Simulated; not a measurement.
# Unfolded bands of an AlAs–InAs alloy

An alloy of AlAs and InAs with 25 % of InAs (Al₃InAs₄, 16 atoms in one periodic arrangement; its atoms are relaxed, its cell lies between those of the end members). It has the zinc-blende structure. The map gives the weight that the alloy's states hold at each wave vector k of the two-atom cell. For this picture levels are drawn 160 meV wide (full width at half height); bright means much weight. Taken from an LDA calculation by the program (a plane-wave cutoff of 420 eV and 4 × 4 × 4 k-points). Zero is the highest filled state on the path.

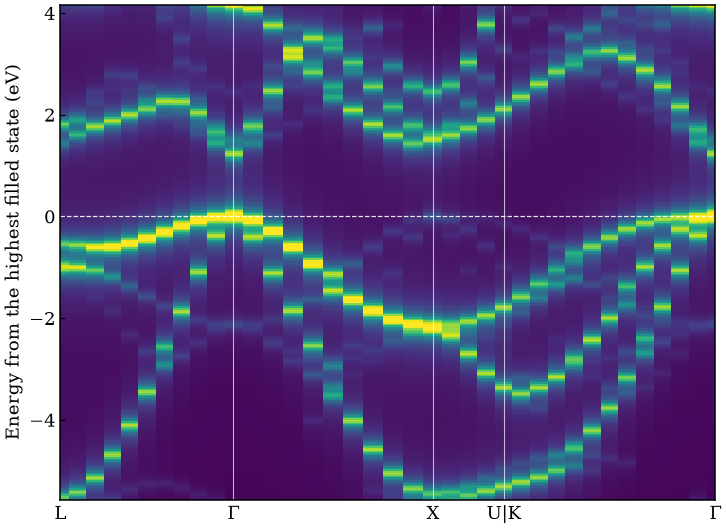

The table counts levels that hold over a fifth of a state; what lies within 0.08 eV is counted together and can hold more than one state. Of the labelled points, Γ has the lowest empty level, at 1.23 eV.

| point | highest filled level (eV) | small-cell states held | lowest empty level (eV) | small-cell states held  |
| --- | --- | --- | --- | --- |
| L | −0.55 | 0.75 | 1.43 | 0.25 |
| Γ | 0.00 | 2.65 | 1.23 | 0.94 |
| X | −2.13 | 0.97 | 1.51 | 0.93 |
| U | −1.79 | 0.92 | 2.11 | 0.91 |
| K | −1.79 | 0.92 | 2.11 | 0.91 |

The functional lowers Γ against X, so which of the two valleys is lower can differ in the real alloy. One arrangement and one direction of each kind are shown; averaging over many would merge split levels into broadened bands. The functional's gaps are too small as a rule. The run has no spin–orbit coupling, which matters for As and In.

The run (SCF, states at listed k-points and DOS, LDA, Al3InAs4, 16 atoms, k-mesh 4×4×4, cutoff 420 eV) took 31 s on 4 threads of Intel Xeon 6975P-C (Granite Rapids), shared host.
